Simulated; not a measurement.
# C₆H₁₉N₃OSn (SMILES C[N](C)[Sn]([OH])([N](C)C)[N](C)C): what the fields show

```xyz
30

C    -1.2557    2.0176   -1.8615
N    -1.3694    0.8464   -1.0293
C    -2.5600    0.8234   -0.2179
Sn    0.2854   -0.1066   -0.4202
O     1.4676   -0.2327   -1.9958
N     1.3710    0.7967    1.0074
C     2.7900    0.5354    1.0719
C     1.0316    2.1517    1.3708
N    -0.3544   -1.8735    0.2831
C    -1.0253   -2.7804   -0.6139
C     0.3842   -2.5367    1.3284
H    -1.2443    2.9571   -1.2847
H    -2.1040    2.0767   -2.5576
H    -0.3424    1.9779   -2.4598
H    -2.5876   -0.0794    0.3968
H    -2.6414    1.6943    0.4536
H    -3.4569    0.8223   -0.8532
H     1.1069   -0.7849   -2.6936
H     3.1541    0.6893    2.0971
H     3.3815    1.1851    0.4087
H     3.0105   -0.4992    0.7974
H    -0.0454    2.3188    1.2871
H     1.5384    2.9089    0.7506
H     1.3125    2.3456    2.4150
H    -1.5972   -2.2278   -1.3649
H    -1.7370   -3.4071   -0.0590
H    -0.3381   -3.4624   -1.1415
H     0.8547   -1.8019    1.9859
H     1.1689   -3.2107    0.9471
H    -0.2936   -3.1449    1.9432
```

Geometry: PBE0-D4/def2-TZVP; core potentials replace the inner electrons of Sn.

The calculation used an electronic-structure code, RKS PBE0-D4/def2-TZVPP.

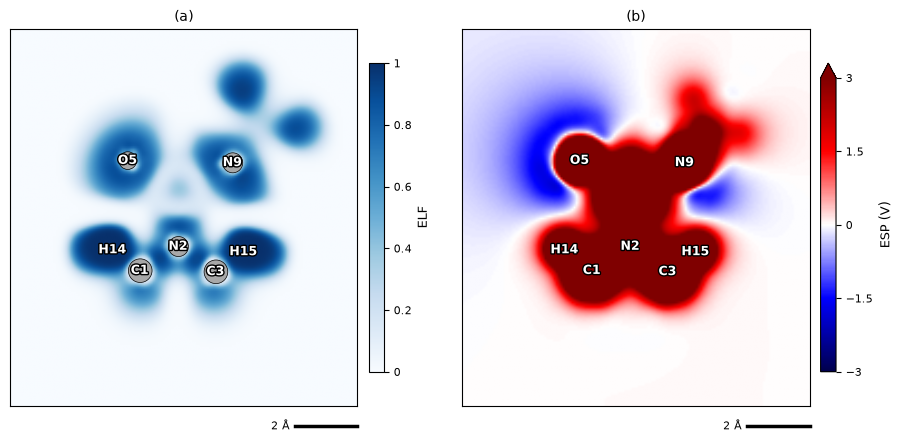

Figure 1. (a) ELF; (b) electrostatic potential on the plane of atoms C1, N2 and C3. Grey discs cover the atomic cores in the ELF map.

Q: What do the fields say about this system?

A: The plane passes through C, N, O and H nuclei. C–N (1.44 Å): the ELF peaks at about 0.90 between the atoms: localised, covalent bonding. C–H (1.09 Å): the ELF climbs to about 1 towards the hydrogen, as it does in any bond to H: an ordinary covalent bond to hydrogen. The ELF also peaks beside N9 and O5, away from the bonds: lone-pair regions. In this plane, outside the dense part of the molecule, the potential is most negative (−1.8 V) near O5.

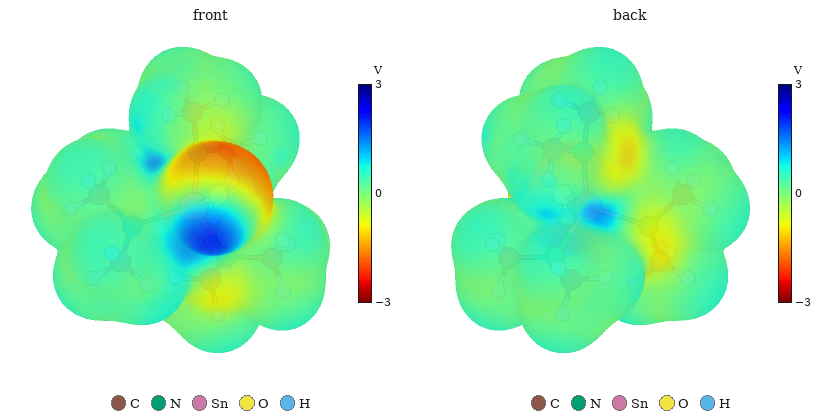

Figure 2. The molecular electrostatic potential painted on the density surface at 0.002 e/bohr³, seen from the front and from behind; the colour scale runs from red (negative) to blue (positive).

Q: Which sites attract a positive test charge, and which a negative one?

A: A positive charge is drawn to the negative regions and a negative charge to the positive ones. The most negative region (about −1.7 V) lies over O5, the most positive (about +2.0 V) over H18. O5 is a likely acceptor of a hydrogen bond.

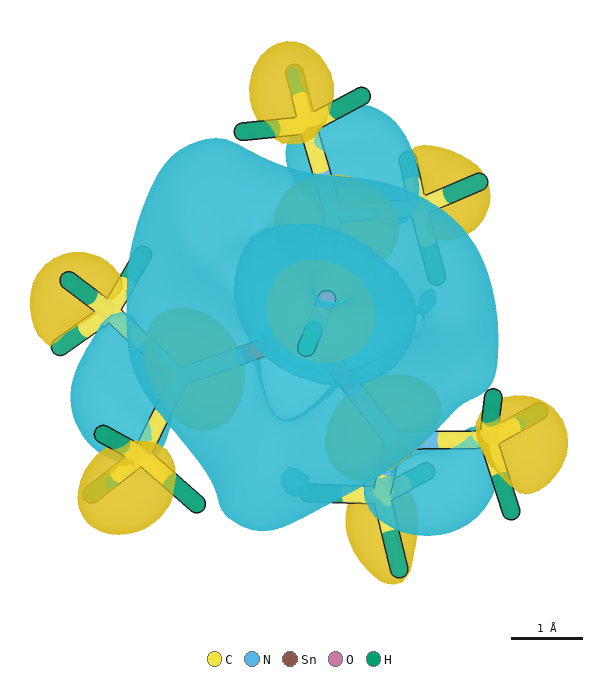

Figure 3. The LUMO at ±0.05 Å⁻³ᐟ² (yellow and cyan are the two phases), seen at a tilt.

Q: Where does this orbital lie, and at what energy?

A: It lies mainly on Sn4 (about 30 %), O5 (about 10 %), H18 (about 10 %), N6 (about 10 %), N9 (about 5 %) and N2 (about 5 %). Its energy is −0.35 eV.

The PBE0-D4/def2-TZVPP single point behind this (30 atoms in its input) took 3.3 s on one NVIDIA H100 GPU, with 11 threads of AMD EPYC 7R13. The command was `dft run in.yaml --threads 11 --pin off --events-out ev --progress --plain --max-ram 174080MiB --backend cuda --devices 0, --max-vram 75GiB`. The host was shared, so the time is rough. The program was a development build.
